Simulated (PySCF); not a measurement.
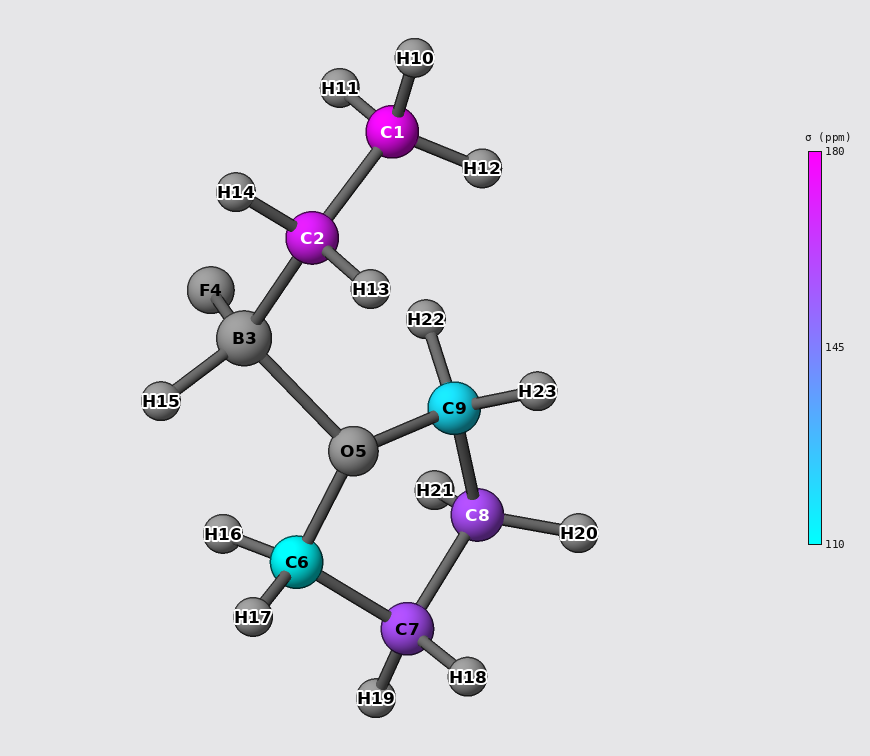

Atoms are coloured by their isotropic NMR shieldings (C only, the others grey). Computed geometry: GFN2-xTB optimisation. No frequency run is at hand to confirm it as a minimum. Method: GIAO PBE0/pcSseg-1 NMR shielding, non-relativistic, gas phase (PySCF 2.14.0).

Give the isotropic NMR shieldings of the C atoms atom by atom.

```
atom  σ (ppm)
  C1    177.2
  C2    171.7
  C6    110.5
  C7    158.1
  C8    158.2
  C9    117.4
```

The geometry is semi-empirical. Around B such bond lengths and angles can be off by a tenth of an ångström or more and by several degrees, and values that hang on the shape move with them.

The PBE0/pcSseg-1 NMR shielding run behind this (23 atoms in its input) took 89 s of wall time on one thread of Arm Neoverse N1, with a peak memory of 1.1 GiB. The host was shared with other jobs, which can slow a run.
